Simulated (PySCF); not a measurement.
# PBE/def2-TZVP run of GeH4 (germane)

What is the vertical ionisation energy of GeH4 (germane) at PBE/def2-TZVP? 

The calculation is run with PySCF 2.14.0.

3 further runs of the same task are left out: 3 set aside as unsound or not needed. Runs told in other sessions of the task aren't counted.

### 1 The system as given

The species is GeH4 (5 atoms), meant as a singlet with charge 0. SMILES: `[GeH4]`. Geometry: relaxed at PBE0-D4/def2-TZVP.

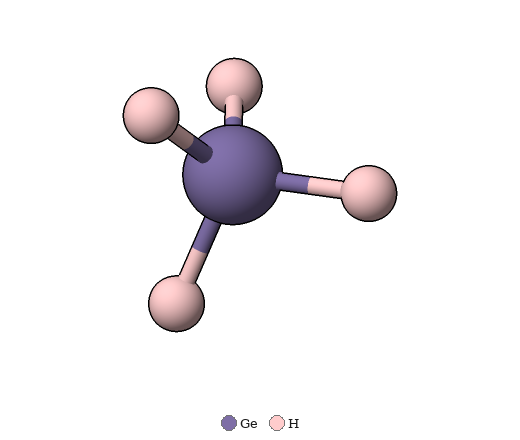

The structure, seen from a chosen angle (germanium purple, hydrogen pink).

### 2 A single-point energy at PBE/def2-TZVP

The input, run.py:

```python
from pyscf import gto, dft

mol = gto.M(
    atom='''
Ge       0.000100       0.000100       0.000000
H        1.148100      -0.756300       0.680600
H       -1.238800      -0.030000       0.904200
H       -0.329200      -0.669100      -1.340600
H        0.419800       1.455400      -0.244100
''',
    verbose=3,
    basis='def2-tzvp',
    charge=0,
    max_memory=1860,
)

mf = dft.RKS(mol, xc='pbe')
mf.grids.level = 5
mf.conv_tol = 1e-10
mf.kernel()
if not mf.converged:
    mf = mf.newton().run(mf.mo_coeff, mf.mo_occ)

e_tot = mf.e_tot
print('E(%s) = %.9f' % ('PBE', e_tot))
```

On the command line:

```console
$ OMP_NUM_THREADS=1 python run.py
```

The log of the run:

```text
converged SCF energy = -2079.05738696035
E(PBE) = -2079.057386960
```

Run time: 6.6 s. Hardware: 1 thread of Arm Neoverse V1, shared host; peak memory 0.35 GiB.

### 3 The doublet cation, same level

The input, job.py:

```python
from pyscf import gto, dft

molecule = gto.M(
    atom=[
    ('Ge', (0.000100, 0.000100, -0.000000)),
    ('H', (1.148100, -0.756300, 0.680600)),
    ('H', (-1.238800, -0.030000, 0.904200)),
    ('H', (-0.329200, -0.669100, -1.340600)),
    ('H', (0.419800, 1.455400, -0.244100)),
],
    verbose=4,
    basis='def2-tzvp',
    max_memory=1860,
    spin=1,
    charge=1,
)

mf = dft.UKS(molecule)
mf.xc = 'pbe'
mf.grids.level = 5
mf.conv_tol = 1e-10
mf.kernel()
if not mf.converged:
    mf = mf.newton().run(mf.mo_coeff, mf.mo_occ)

etot = mf.e_tot
print('E = %.10f Eh' % etot)
```

On the command line:

```console
$ OMP_NUM_THREADS=1 python job.py
```

The log of the run:

```text
PySCF version 2.14.0

[INPUT] num. atoms = 5
[INPUT] num. electrons = 35
[INPUT] charge = 1
[INPUT] spin (= nelec alpha-beta = 2S) = 1
[INPUT] symmetry False subgroup None
[INPUT] Mole.unit = angstrom
[INPUT] Symbol           X                Y                Z      unit          X                Y                Z       unit  Magmom
[INPUT]  1 Ge     0.000100000000   0.000100000000   0.000000000000 AA    0.000188972612   0.000188972612   0.000000000000 Bohr   0.0
[INPUT]  2 H      1.148100000000  -0.756300000000   0.680600000000 AA    2.169594563613  -1.429199868009   1.286147600379 Bohr   0.0
[INPUT]  3 H     -1.238800000000  -0.030000000000   0.904200000000 AA   -2.340992723111  -0.056691783737   1.708690361832 Bohr   0.0
[INPUT]  4 H     -0.329200000000  -0.669100000000  -1.340600000000 AA   -0.622097840207  -1.264415749946  -2.533366842592 Bohr   0.0
[INPUT]  5 H      0.419800000000   1.455400000000  -0.244100000000 AA    0.793307027092   2.750307401692  -0.461282147006 Bohr   0.0

nuclear repulsion = 45.4204242212624
number of shells = 32
number of NR pGTOs = 132
number of NR cGTOs = 72
basis = def2-tzvp
ecp = {}

******** <class 'pyscf.dft.uks.UKS'> ********
method = UKS
initial guess = minao
damping factor = 0
level_shift factor = 0
DIIS = <class 'pyscf.scf.diis.CDIIS'>
diis_start_cycle = 1
diis_space = 8
diis_damp = 0
SCF conv_tol = 1e-10
SCF conv_tol_grad = None
SCF max_cycles = 50
direct_scf = True
direct_scf_tol = 1e-13
number electrons alpha = 18  beta = 17
XC library pyscf.dft.libxc version 7.0.0
    S. Lehtola, C. Steigemann, M. J.T. Oliveira, and M. A.L. Marques.,  SoftwareX 7, 1–5 (2018)
XC functionals = pbe
[... 18 lines left out ...]
WARN: beta  nocc = 17  HOMO -0.335815727726935 >= LUMO -0.335810338413721
[... 24 lines left out ...]
WARN: beta  nocc = 17  HOMO -0.565777475031457 >= LUMO -0.564795047828941
[... 1 line left out ...]
WARN: HOMO -0.565777475031457 >= LUMO -0.564795047828941
[... 86 lines left out ...]
converged SCF energy = -2078.62007515469  <S^2> = 0.75433821  2S+1 = 2.0043335
E = -2078.6200751547 Eh
```

Wall time 34 s (1 thread of Arm Neoverse V1, shared host); peak memory 0.36 GiB.

### 4 Outcome

Level: PBE/def2-TZVP.

```
                                          quantity           value
                        singlet GeH4: total energy  -2079.05739 Eh
                       singlet GeH4: dipole moment          0.00 D
                         singlet GeH4: HOMO energy        -8.35 eV
                         singlet GeH4: LUMO energy         0.19 eV
                       singlet GeH4: HOMO–LUMO gap         8.53 eV
                      doublet cation: total energy  -2078.62008 Eh
doublet cation: HOMO energy (highest over α and β)       -15.59 eV
 doublet cation: LUMO energy (lowest over α and β)       -15.49 eV
                              doublet cation: ⟨S²⟩           0.754
vertical ionisation energy (to the doublet cation)       11.900 eV
```

The vertical ionisation energy comes to 11.90 eV (1148 kJ/mol). −ε(HOMO) before ionisation, 8.35 eV, is 3.55 eV below this ionisation energy.
